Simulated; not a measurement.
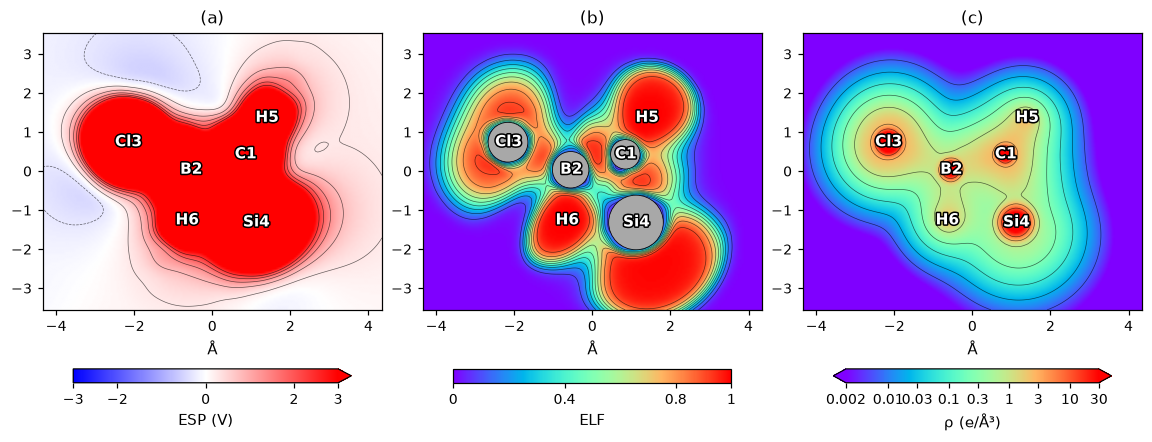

CH2BClSi. (a) electrostatic potential; (b) electron localisation function; (c) electron density on the molecular plane. Grey discs cover the atomic cores in the ELF map.

Geometry: PBE0-D3(BJ)/def2-SVP.

Computed with an electronic-structure code, isolated molecule in a Gaussian basis; Kohn-Sham density functional theory, functional PBE0.

```tsv
atom	x (Å)	y (Å)	z (Å)
C	-0.6771	-0.8533	-0.4889
B	0.3384	-0.0038	0.1147
Cl	0.4848	1.4566	1.0737
Si	0.7247	-1.7843	-1.0267
H	-1.7625	-0.8625	-0.5483
H	1.5201	-0.4816	-0.1386
```

What do the fields say about this system?

Answer. Atoms in the plane: C, B, Cl, Si and H. C–B (1.46 Å): ρ is about 1.7 e/Å³ halfway; the ELF peaks at about 0.90 between the atoms; localised, covalent bonding. B–Cl (1.75 Å): the density is about 1.3 e/Å³ at the midpoint; the ELF peaks at about 0.90 between the atoms, as expected for a polar covalent bond. C–Si (1.77 Å): ρ is about 1 e/Å³ halfway; the ELF peaks at about 0.90 between the atoms (a covalent bond). Si–B (2.15 Å): ρ at the midpoint is about 0.51 e/Å³; the ELF is about 0.35 at the midpoint. C–H (1.09 Å): the density is about 2 e/Å³ at the midpoint; the ELF climbs to about 1 towards the hydrogen, as it does in any bond to H: a covalent bond by its length. The ELF also peaks beside Si4 and Cl3, away from the bonds: lone-pair regions. Outside the dense part of the molecule the potential is most negative (−0.5 V) near Cl3.

Cost: the run behind this (6 atoms in its input) took 6.9 s on one thread of Arm Neoverse V2. Command: `dft run input.yaml --threads 1 --pin off --max-ram 2610MiB --events-out events.jsonl --progress --plain --runs-dir runs`. The host was shared with other jobs. The program was a development build.
